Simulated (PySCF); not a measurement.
**C$_{11}$H$_{15}$N (SMILES CN1CCCCc2ccccc21): density, localisation and related maps**

```
atom    x (Å)    y (Å)    z (Å)
   C   0.2444   2.5833   0.7999
   N  -0.2194   1.2498   0.5106
   C  -1.5693   1.2358  -0.0395
   C  -1.8963   0.0215  -0.9021
   C  -2.0597  -1.2616  -0.0900
   C  -0.9182  -1.4271   0.9176
   C   0.4039  -1.0667   0.3072
   C   1.3257  -2.0341  -0.0447
   C   2.5668  -1.6900  -0.5568
   C   2.8869  -0.3545  -0.7119
   C   1.9699   0.6280  -0.3837
   C   0.7115   0.2919   0.1147
   H  -0.5019   3.0789   1.4239
   H   1.1777   2.5308   1.3575
   H   0.3965   3.1978  -0.0999
   H  -2.2887   1.3092   0.7875
   H  -1.6952   2.1337  -0.6645
   H  -2.8219   0.2255  -1.4452
   H  -1.1017  -0.1102  -1.6398
   H  -2.0741  -2.1116  -0.7754
   H  -3.0129  -1.2457   0.4429
   H  -1.0928  -0.7632   1.7675
   H  -0.8968  -2.4547   1.2840
   H   1.0770  -3.0758   0.1042
   H   3.2783  -2.4580  -0.8209
   H   3.8544  -0.0701  -1.1004
   H   2.2361   1.6635  -0.5309
```

Geometry: GFN2-xTB.

All numbers below come from PySCF 2.14.0, PBE0/6-31G*, SCF density, gas phase, non-relativistic.

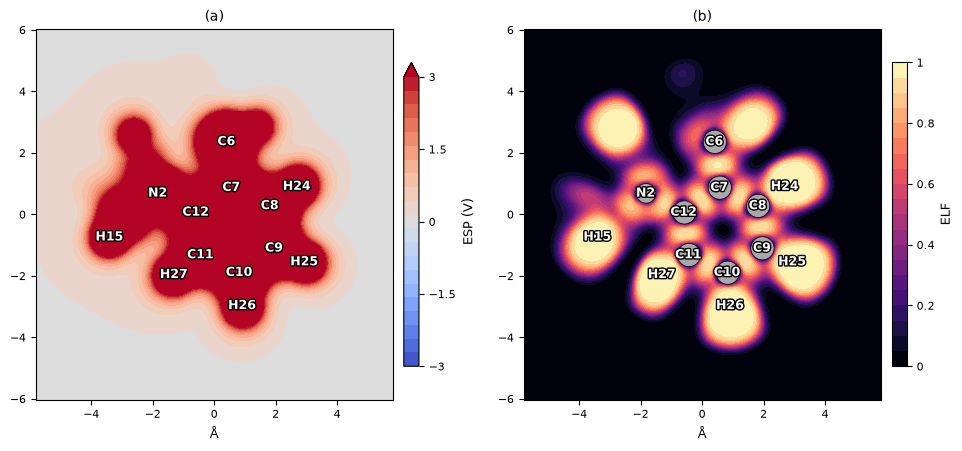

Figure 1. (a) electrostatic potential; (b) ELF on the plane of atoms C9, C8 and H24. Grey discs cover the atomic cores in the ELF map.

> Read the bonding off the picture.

- Atoms in the plane: N, C and H.
- C–C (1.38 Å): the ELF peaks at about 0.95 between the atoms; a covalent bond.
- C–N (1.39 Å): the ELF peaks at about 0.90 between the atoms (a covalent bond).
- C–H (1.08 Å): the ELF climbs to about 1 towards the hydrogen, as it does in any bond to H; an ordinary covalent bond to hydrogen.
- C–C (1.50 Å): the ELF peaks at about 0.95 between the atoms; localised, covalent bonding.
- The potential has no marked negative region in this plane.

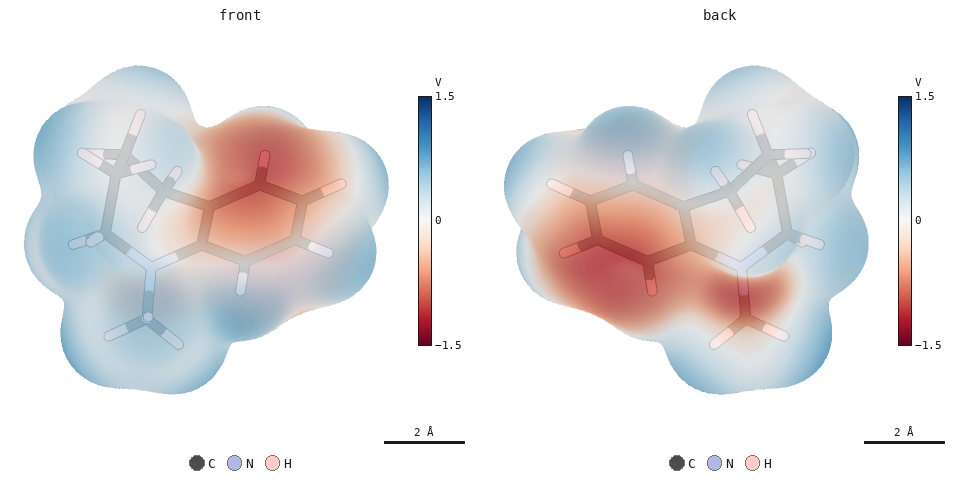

Figure 2. The electrostatic potential painted on the density surface at 0.002 e/bohr³, seen from the front and from behind; the colour scale runs from red (negative) to blue (positive).

> Where is the surface potential most negative and most positive?

The most negative region (about −1.1 V) lies over the π face of C7, C8, C9 and C10, the most positive (about +0.7 V) over H13 and H27.

> How polar is the molecule by this calculation?

Its dipole moment is 1.36 D.

The PBE0/6-31G* NMR shielding run behind this (27 atoms in its input) took 72 s of wall time on one thread of Arm Neoverse V1, with a peak memory of 1 GiB. The host was shared with other jobs.
